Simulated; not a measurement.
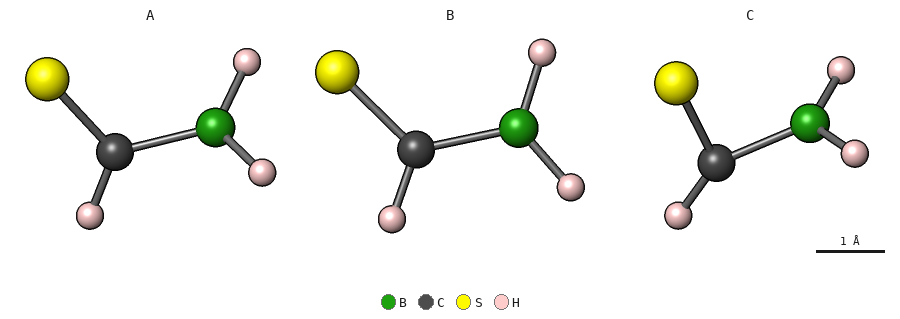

3 geometries from one relaxation of CH3BS, in shuffled order. The picture is a ball-and-stick view, seen face on.

These are results of RKS PBE0-D4/def2-TZVP, not measurements. Settings: force threshold 0.005 eV/Å; at most 200 steps.

Question: Order the frames from highest to lowest energy.

Answer: B, A, C. They are steps 0, 8, 15, at +9.54 kcal/mol, +4.40 kcal/mol relative to the last. The energy falls by 9.54 kcal/mol in 14 accepted moves (15 points after the start). Largest force component: 0.8 eV/Å at the start, 0.0048 eV/Å at the end. The line search rejected the trial step at point 2 of the run. An H atom moves most after the best rigid fit: 1.03 Å. Largest moves by element: H 1.03 Å, S 0.98 Å, C 0.28 Å, B 0.15 Å. Among the contacts that change: B–S 2.808 → 2.172 Å, B–H 1.166 → 1.196 Å, B–C 1.549 → 1.526 Å, C–S 1.635 → 1.620 Å. Bond angles that change, for instance: B–C–S 123.7° → 87.3°, B–C–H 121.0° → 145.8°, S–C–H 115.3° → 126.9°. Groups turn about B–C by about 90°.

Time and hardware: the PBE0-D4/def2-TZVP relaxation behind this (6 atoms in its input) took 46 s (wall time) on 2 threads of Arm Neoverse N1. Launch command: `dft run in.yaml --threads 2 --pin off --events-out ev --progress --plain --max-ram 4352MiB`. The host was shared, so the time is rough. The program was a development build.
